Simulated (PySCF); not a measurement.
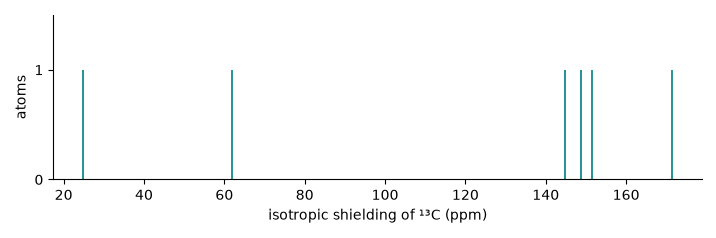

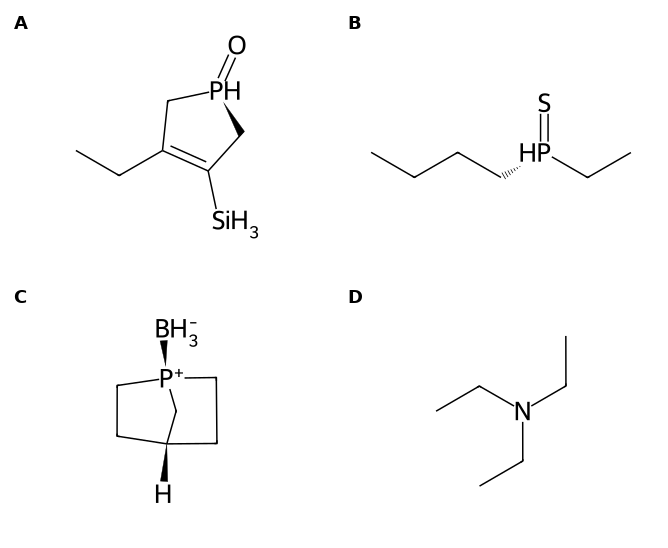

The sticks are computed shieldings of one of the molecules, for one fixed geometry (GFN2-xTB) with near-equal lines merged to their mean. Low shielding means a high chemical shift. Method: GIAO PBE0/pcSseg-1 NMR shielding, non-relativistic, gas phase (PySCF 2.14.0).

### Match the spectrum to a structure.

A, `CCC1=C([SiH3])C[P@H](=O)C1`. Its 6 C atoms give lines at 24.7, 61.8, 144.7, 148.6, 151.5, 171.5 ppm.

The geometry is semi-empirical. Around B, P, Si such bond lengths and angles can be off by a tenth of an ångström or more and by several degrees, and values that hang on the shape move with them.

Run times: 4 timed runs behind this (PBE0/pcSseg-1 NMR shielding; inputs of 22 to 23 atoms) needed 29 to 70 s of wall time each, on one thread (processor not recorded).
